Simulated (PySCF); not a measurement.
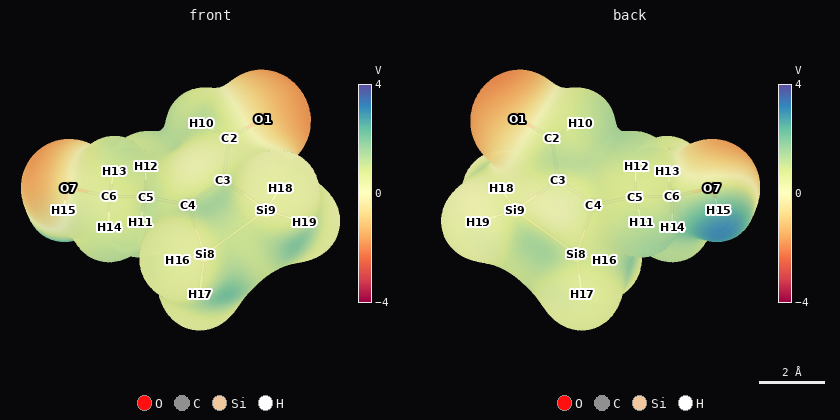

Figure 1: C5H10O2Si2 (SMILES O=CC1=C(CCO)[SiH2][SiH2]1). The electrostatic potential painted on the density surface at 0.004 e/bohr³, seen from the front and from behind; red is negative and blue positive.

Geometry: GFN2-xTB.

All numbers below come from PBE0/pcSseg-1, SCF density, gas phase, non-relativistic (PySCF 2.14.0).

```yaml
atoms:
  - { symbol: O, position_ang: [1.8328, 3.1454, 0.0144] }
  - { symbol: C, position_ang: [0.9423, 2.3413, -0.1514] }
  - { symbol: C, position_ang: [1.1299, 0.9162, -0.0170] }
  - { symbol: C, position_ang: [0.2352, -0.0831, -0.2166] }
  - { symbol: C, position_ang: [-1.1800, 0.0300, -0.6538] }
  - { symbol: C, position_ang: [-2.1231, -0.5796, 0.3944] }
  - { symbol: O, position_ang: [-3.4759, -0.4759, 0.0330] }
  - { symbol: Si, position_ang: [1.2389, -1.6743, 0.1756] }
  - { symbol: Si, position_ang: [2.7681, 0.0752, 0.4861] }
  - { symbol: H, position_ang: [-0.0798, 2.6887, -0.4103] }
  - { symbol: H, position_ang: [-1.2976, -0.5298, -1.5893] }
  - { symbol: H, position_ang: [-1.4788, 1.0648, -0.8362] }
  - { symbol: H, position_ang: [-2.0295, -0.0351, 1.3369] }
  - { symbol: H, position_ang: [-1.8425, -1.6286, 0.5684] }
  - { symbol: H, position_ang: [-3.6148, -0.9356, -0.8030] }
  - { symbol: H, position_ang: [0.6403, -2.4324, 1.2817] }
  - { symbol: H, position_ang: [1.2238, -2.5847, -0.9778] }
  - { symbol: H, position_ang: [3.2417, 0.4256, 1.8266] }
  - { symbol: H, position_ang: [3.8590, 0.2812, -0.4689] }
```

Question: Where is the surface potential most negative and most positive?

Answer: The most negative region (about −1.9 V) lies over O1, the most positive (about +3.1 V) over H15. O1 is a likely acceptor of a hydrogen bond.

Question: What dipole moment does the calculation give?

Answer: Its dipole moment is 3.67 D.

Time and hardware: the PBE0/pcSseg-1 NMR shielding run behind this (19 atoms in its input) took 96 s (wall time) on one thread of Arm Neoverse N1, with a peak memory of 1 GiB. The host was shared, so the time is rough.
